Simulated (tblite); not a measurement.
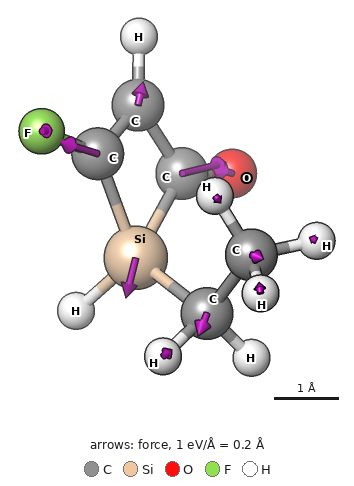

Starting geometry of C$_{5}$H$_{7}$FOSi with the computed forces as purple arrows. The picture is a ball-and-stick view, seen from a free direction.

These are results of GFN2-xTB geometry optimisation, gas phase in tblite 0.8.0, not measurements. 

> Is this structure relaxed? If not, where do the atoms go?

It isn't relaxed: the largest force vector, on a C atom, is 5.75 eV/Å. The final displacements have little in common with the starting forces (cosine between the two patterns 0.19). Over 65 geometry steps the energy falls by 18.0 kcal/mol. The largest move after the best rigid fit is that of an H atom, 0.54 Å. By element the largest moves are H 0.54 Å, O 0.28 Å, F 0.27 Å, C 0.18 Å, Si 0.07 Å. Among the contacts that change: C–Si 1.820 → 1.956 Å, C–Si 1.817 → 1.919 Å, C–Si 1.842 → 1.901 Å, C–F 1.390 → 1.334 Å. Among the angles between lasting bonds that change: C–Si–H 112.5° → 118.4°, Si–C–F 130.3° → 136.1°, C–C–C 96.1° → 101.3°. Among other motions, torsion angles change about C–C by about 30°.

Time and hardware: the GFN2-xTB geometry optimisation behind this (15 atoms in its input) took 0.37 s of wall time on one thread of Arm Neoverse V2, with a peak memory of 0.18 GiB. The host was shared with other jobs, which can slow a run.
